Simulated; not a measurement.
Cl2HInO···H2

```xyz
7

In   -0.4532    0.6453   -0.2226
H    -0.2320   -1.8589    0.8332
Cl   -1.2701   -0.3244   -2.1535
Cl   -1.8924    1.2802    1.4467
H     0.4358   -1.5640    1.0110
O     1.4648    1.0342   -0.0603
H     1.9472    0.7876   -0.8548
```

The product side of a reaction path; geometry: PBE0-D4/def2-TZVP; core potentials replace the inner electrons of In.

Level of theory: RKS PBE0-D4/def2-TZVPP.

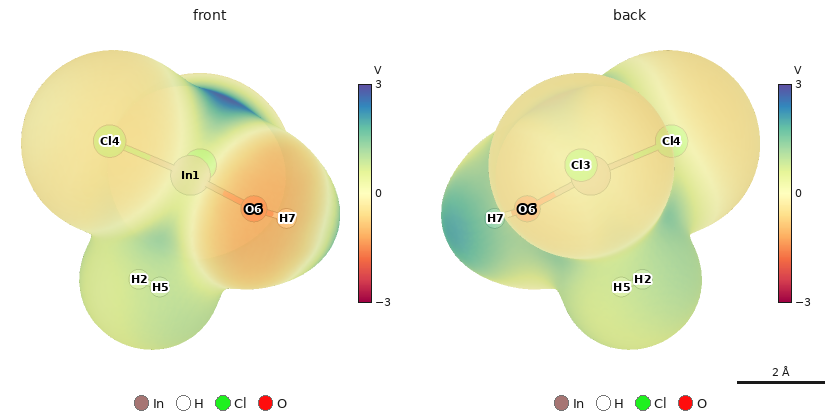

Figure 1. The electrostatic potential painted on the density surface at 0.001 e/bohr³, seen from the front and from behind; red is negative and blue positive.

Where is the surface potential most negative and most positive?

Answer. The most negative region (about −1.1 V, or −25 kcal/mol for a unit charge) lies over O6, the most positive (about +2.6 V, or +60 kcal/mol for a unit charge) over In1. O6 is a likely acceptor of a hydrogen bond.

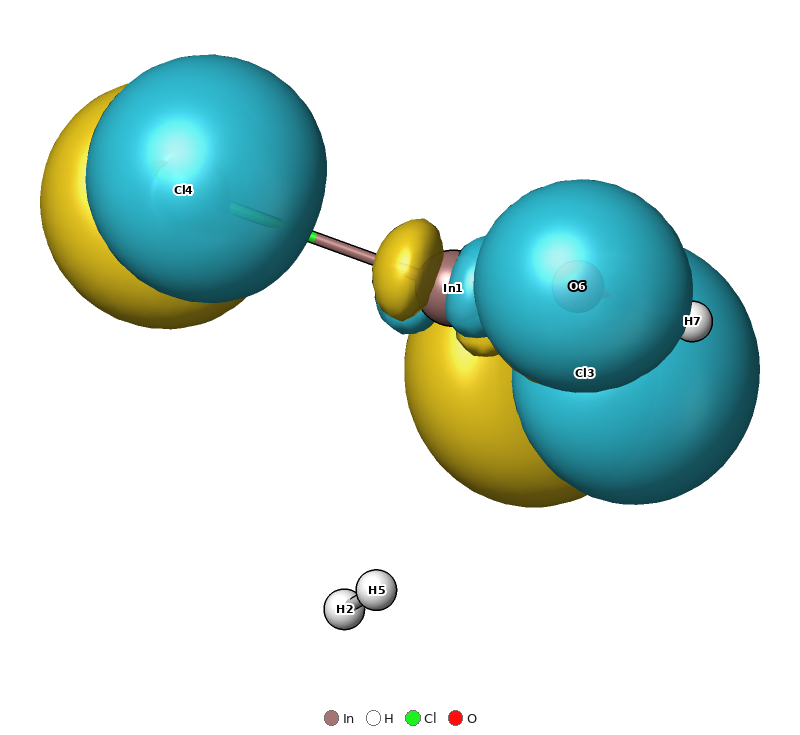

Figure 2. One frontier orbital at ±0.1 Å⁻³ᐟ² (yellow and cyan are the two phases), seen at a tilt.

Which orbital is it: HOMO or LUMO?

Answer. The HOMO, at −9.15 eV. Its weight (Hirshfeld) is mainly on Cl3 (about 40 %), Cl4 (about 30 %), O6 (about 20 %) and In1 (about 10 %); largely a combination of lone pairs on Cl3, Cl4 and O6.

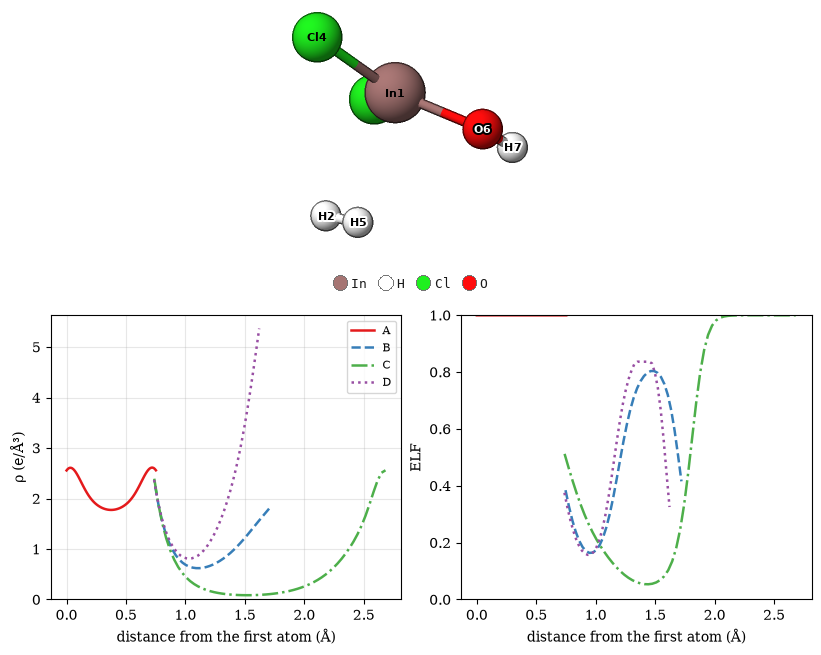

Figure 3. Electron density and ELF along straight lines between neighbouring atoms. The curves leave out the atomic cores. The structure is drawn too.

Which curve belongs to which contact (H–H, In–Cl, In–H and In–O)? The first atom named is at distance zero.

Answer. Curve A: H–H (0.75 Å): ρ is about 1.8 e/Å³ halfway; the ELF is about 1 at the midpoint. Curve B: In–Cl (2.29 Å): ρ is about 0.63 e/Å³ halfway; the ELF peaks at about 0.80 in the valence shell of Cl, 0.8 Å from its nucleus, and drops to about 0.15 between the two atoms. Curve C: In1···H5 (2.68 Å): the density falls to about 0.09 e/Å³ on the way; the ELF dips to about 0.05 between them. Curve D: In–O (1.96 Å): the density is about 0.84 e/Å³ at the midpoint; the ELF peaks at about 0.85 in the valence shell of O, 0.6 Å from its nucleus, and drops to about 0.15 between the two atoms.

Cost: a run of the PBE0-D4/def2-TZVPP calculation behind this (7 atoms in its input) took 2.1 s (wall time) on 4 threads of Arm Neoverse V2. The command was `dft run in.yaml --threads 4 --pin off --events-out ev --progress --plain --max-ram 9574MiB`. The host was shared, so the time is rough. The program was a development build.
